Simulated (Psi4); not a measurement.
## Run report: C$_{2}$H$_{6}$AlN, energy and gradient calculation

The run: energy and gradient calculation of C$_{2}$H$_{6}$AlN, multiplicity 3, SMILES CC#[N+][AlH3-]. Method and program: PBE/6-31G*, UKS (Psi4 1.11).

The run did not end well. The geometry is that of the parent species in another charge or spin state. The geometry comes from this level: PBE0-D4/def2-TZVP.

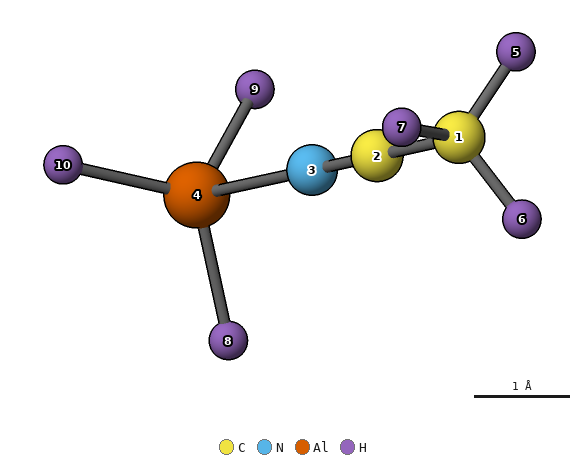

**Figure 1.** The structure as given in the input (ball-and-stick view, seen at a tilt; atoms are numbered from 1 in the order of the input). Sticks mark near contacts. Bond lengths as drawn: Al–H 1.60 Å, Al–N 2.02 Å, C–C 1.44 Å, C–H 1.09 Å and C–N 1.14 Å.

**Input file (job.py)**
```python
import psi4

psi4.set_memory('2200 MB')
psi4.set_num_threads(1)
psi4.set_output_file('run.log', False)

mol = psi4.geometry("""
0 3
C     -0.999500     1.544300    -1.216600
C     -0.344500     0.533500    -0.424400
N      0.175300    -0.267700     0.204000
Al     1.099600    -1.682300     1.317900
H     -1.498900     2.258500    -0.560000
H     -1.738400     1.077100    -1.869700
H     -0.261100     2.069000    -1.825000
H      0.538100    -2.991100     0.588600
H      0.491000    -1.317100     2.752000
H      2.621300    -1.275300     1.036200
units angstrom
symmetry c1
no_reorient
no_com
""")

psi4.set_options({
    'reference': 'uks',
    'puream': True,
    'e_convergence': 1e-09,
    'd_convergence': 1e-08,
    'scf_type': 'pk',
    'dft_radial_points': 99,
    'dft_spherical_points': 590,
    'maxiter': 100,
})

result, w = psi4.gradient('pbe/6-31G*', molecule=mol, return_wfn=True)
psi4.oeprop(w, 'MAYER_INDICES', 'MULLIKEN_CHARGES', 'QUADRUPOLE')
print('gradient / Eh bohr^-1')
print(result.np.round(6))
print(f'energy = {w.energy():.10f} Eh')
for k, v in sorted(psi4.core.scalar_variables().items()):
    print(f'{k:45s} {v:18.10f}')
```

Run on 1 thread of Intel Xeon (Granite Rapids), 64 GiB of memory available, shared host.

Run as:
```bash
python job.py
```

**What the program printed**
```
h
    h
    h

    -----------------------------------------------------------------------

    Memory:     2.0 GiB
    Threads:    1
                ecpint, einsums, f̶o̶r̶t̶e̶, gauxc, gcp, g̶d̶m̶a̶, geometric, g̶p̶u̶_̶d̶f̶c̶c̶,
                i̶n̶t̶e̶g̶r̶a̶t̶o̶r̶x̶x̶, i̶p̶i̶, libefp, m̶d̶i̶, m̶p̶2̶d̶, m̶r̶c̶c̶, ooo,
                o̶p̶e̶n̶f̶e̶r̶m̶i̶o̶n̶p̶s̶i̶4̶, pcmsolver, p̶s̶i̶4̶f̶o̶c̶k̶c̶i̶, p̶s̶i̶x̶a̶s̶,
                p̶y̶e̶i̶n̶s̶u̶m̶s̶, r̶e̶s̶p̶, s̶i̶m̶i̶n̶t̶, s̶n̶s̶m̶p̶2̶,
                v̶2̶r̶d̶m̶_̶c̶a̶s̶s̶c̶f̶

gradient() will perform analytic gradient computation.

   => Loading Basis Set <=

    Name: 6-31G*
    Role: ORBITAL
    Keyword: BASIS

         ---------------------------------------------------------
                                   SCF
                              UKS Reference
                        1 Threads,   2098 MiB Core
         ---------------------------------------------------------

  ==> Geometry <==

    Molecular point group: c1
    Full point group: C1

    Geometry (in Angstrom), charge = 0, multiplicity = 3:

       Center              X                  Y                   Z               Mass
    ------------   -----------------  -----------------  -----------------  -----------------
         C           -0.999500000000     1.544300000000    -1.216600000000    12.000000000000
         C           -0.344500000000     0.533500000000    -0.424400000000    12.000000000000
         N            0.175300000000    -0.267700000000     0.204000000000    14.003074004430
         AL           1.099600000000    -1.682300000000     1.317900000000    26.981538530000
         H           -1.498900000000     2.258500000000    -0.560000000000     1.007825032230
         H           -1.738400000000     1.077100000000    -1.869700000000     1.007825032230
         H           -0.261100000000     2.069000000000    -1.825000000000     1.007825032230
         H            0.538100000000    -2.991100000000     0.588600000000     1.007825032230
         H            0.491000000000    -1.317100000000     2.752000000000     1.007825032230
         H            2.621300000000    -1.275300000000     1.036200000000     1.007825032230

  Running in c1 symmetry.

  Rotational constants: A =      1.56986  B =      0.06244  C =      0.06244 [cm^-1]
  Rotational constants: A =  47063.09374  B =   1871.84123  C =   1871.82761 [MHz]
  Nuclear repulsion =  131.584283528494694

  Charge       = 0
  Multiplicity = 3
  Electrons    = 38
  Nalpha       = 20
  Nbeta        = 18

  ==> Algorithm <==

  SCF Algorithm Type is PK.
  DIIS enabled.
  MOM disabled.
  Fractional occupation disabled.
  Guess Type is SAD.
  Energy threshold   = 1.00e-09
  Density threshold  = 1.00e-08
  Integral threshold = 1.00e-12

  ==> Primary Basis <==

  Basis Set: 6-31G*
    Blend: 6-31G*
    Number of shells: 38
    Number of basis functions: 72
    Number of Cartesian functions: 76
    Spherical Harmonics?: true
    Max angular momentum: 2

  ==> DFT Potential <==

   => LibXC <=

    Version 7.1.2

   => Composite Functional: PBE <=

    PBE GGA Exchange-Correlation Functional

    Deriv               =              1
    GGA                 =           TRUE
    Meta                =          FALSE

    Exchange Hybrid     =          FALSE
    MP2 Hybrid          =          FALSE

   => Exchange Functionals <=

    1.0000     XC_GGA_X_PBE

   => Correlation Functionals <=

    1.0000     XC_GGA_C_PBE

   => LibXC Density Thresholds  <==

    XC_GGA_C_PBE:  1.00E-12
    XC_GGA_X_PBE:  1.00E-15

   => Molecular Quadrature <=

    Radial Scheme          =       TREUTLER
    Pruning Scheme         =           NONE
    Nuclear Scheme         =       TREUTLER

    Blocking Scheme        =         OCTREE
    BS radius alpha        =              1
    Pruning alpha          =              1
    Radial Points          =             99
    Spherical Points       =            590
    Total Points           =         556597
    Total Blocks           =           3955
    Max Points             =            256
    Max Functions          =             71
    Weights Tolerance      =       1.00E-15

  ==> Integral Setup <==

  Using in-core PK algorithm.
   Calculation information:
      Number of atoms:                  10
      Number of AO shells:              38
      Number of primitives:             96
      Number of atomic orbitals:        76
      Number of basis functions:        72

      Integral cutoff                 1.00e-12
      Number of threads:                 1

  Performing in-core PK
  Using 6909012 doubles for integral storage.
  We computed 234588 shell quartets total.
  Whereas there are 274911 unique shell quartets.

  ==> DiskJK: Disk-Based J/K Matrices <==

    J tasked:                  Yes
    K tasked:                   No
    wK tasked:                  No
    Memory [MiB]:              644
    Schwarz Cutoff:          1E-12

  Cached 100.0% of DFT collocation blocks in 0.907 [GiB].

  Minimum eigenvalue in the overlap matrix is 1.3850445596E-03.
  Reciprocal condition number of the overlap matrix is 2.9843172623E-04.
    Using symmetric orthogonalization.

  ==> Pre-Iterations <==

  SCF Guess: Superposition of Atomic Densities via on-the-fly atomic UHF (no occupation information).

   -------------------------
    Irrep   Nso     Nmo
   -------------------------
     A         72      72
   -------------------------
    Total      72      72
   -------------------------

  ==> Iterations <==

                        Total Energy        Delta E     RMS |[F,P]|

   @UKS iter SAD:  -375.93568468023847   -3.75936e+02   0.00000e+00
   @UKS iter   1:  -375.95165350653224   -1.59688e-02   1.24878e-02 DIIS/ADIIS
   @UKS iter   2:  -373.03136334388978    2.92029e+00   2.92566e-02 DIIS/ADIIS
   @UKS iter   3:  -376.28948142109391   -3.25812e+00   5.37016e-03 DIIS/ADIIS
   @UKS iter   4:  -375.84738083266393    4.42101e-01   9.57693e-03 DIIS/ADIIS
   @UKS iter   5:  -376.34971793597970   -5.02337e-01   3.20615e-03 DIIS/ADIIS
   @UKS iter   6:  -376.32491118978413    2.48067e-02   3.85666e-03 DIIS/ADIIS
   @UKS iter   7:  -376.40934593035860   -8.44347e-02   1.58217e-03 DIIS/ADIIS
   @UKS iter   8:  -376.33525511697894    7.40908e-02   3.55585e-03 DIIS/ADIIS
   @UKS iter   9:  -376.38944194015119   -5.41868e-02   2.22367e-03 DIIS/ADIIS
[... 81 lines of further cycles ...]
   @UKS iter  91:  -376.40750000174097    1.82803e-03   1.54501e-03 DIIS/ADIIS
   @UKS iter  92:  -376.40758219350801   -8.21918e-05   1.53907e-03 DIIS/ADIIS
   @UKS iter  93:  -376.40892929255068   -1.34710e-03   1.48054e-03 DIIS/ADIIS
   @UKS iter  94:  -376.41058430559247   -1.65501e-03   1.40494e-03 DIIS/ADIIS
   @UKS iter  95:  -376.41527865235258   -4.69435e-03   1.18251e-03 DIIS/ADIIS
   @UKS iter  96:  -376.40071928760807    1.45594e-02   1.77507e-03 DIIS/ADIIS
   @UKS iter  97:  -376.40228534649344   -1.56606e-03   1.71685e-03 DIIS/ADIIS
   @UKS iter  98:  -376.40348425275681   -1.19891e-03   1.66490e-03 DIIS/ADIIS
   @UKS iter  99:  -376.40438702740448   -9.02775e-04   1.64855e-03 DIIS/ADIIS
   @UKS iter 100:  -376.40768568227486   -3.29865e-03   1.51244e-03 DIIS/ADIIS

PsiException: Could not converge SCF iterations in 100 iterations.

  Failed to converge.
```

**Standard output**
```
psi4.driver.p4util.exceptions.SCFConvergenceError: Could not converge SCF iterations in 100 iterations.
```

**What the run reported**

```tsv
quantity	value
outcome	not converged
wall time	2 min
peak memory	1.2 GiB
```

**What went wrong**

The run did not converge: “psi4.driver.p4util.exceptions.SCFConvergenceError: Could not converge SCF iterations in 100 iterations.” Its last values aren't those of a finished run.
